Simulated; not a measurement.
# Electron bands of PbTe

A single layer of PbTe with a square cell, 3.3 Å from its lowest to its highest nuclei, a = 4.652 Å and b = 4.648 Å in the plane. These bands were taken from a PBE calculation by the program (a plane-wave cutoff of 420 eV and 4 × 4 × 1 k-points). Dots are the computed points. Zero is the top of the valence band.

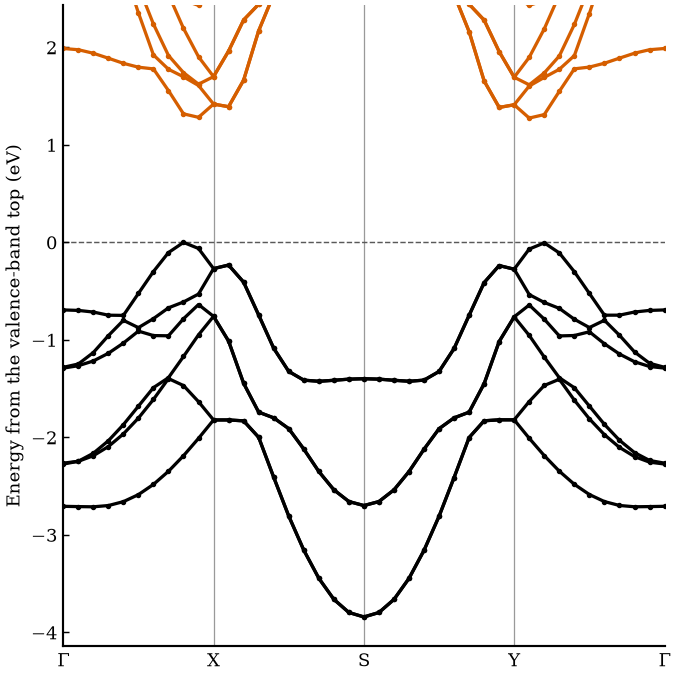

On the lines shown, the highest filled state is between X and Γ (about 20 % of the way from X), the lowest empty one between Y and Γ (about 10 % of the way from Y). The gap between them is 1.28 eV and indirect; the smallest vertical gap is 1.32 eV, between Y and Γ (about 20 % of the way from Y). Another maximum, between Y and Γ (about 20 % of the way from Y), lies only 5 meV lower. Another minimum, between X and Γ (about 10 % of the way from X), lies only 7 meV higher. The uppermost set of filled bands, six in number, spans 3.8 eV on these lines. Gaps from PBE tend to fall short of measured ones, often by a third or more. Spin–orbit coupling is left out.

```
point  highest filled (eV)  lowest empty (eV)  difference (eV)
    Γ                −0.69               1.99             2.68
    X                −0.27               1.42             1.69
    S                −1.40               3.09             4.49
    Y                −0.27               1.41             1.69
```

Some of these levels lie outside the frame of the plot.

Cost of the run (SCF and bands, PBE, TePb, 4 atoms, k-mesh 4×4×1, cutoff 420 eV): 13 s of wall time on 1 × NVIDIA H100 80GB HBM3 (shared by up to 6 runs) with 3 threads of AMD EPYC 7R13 (Zen 3), shared host.
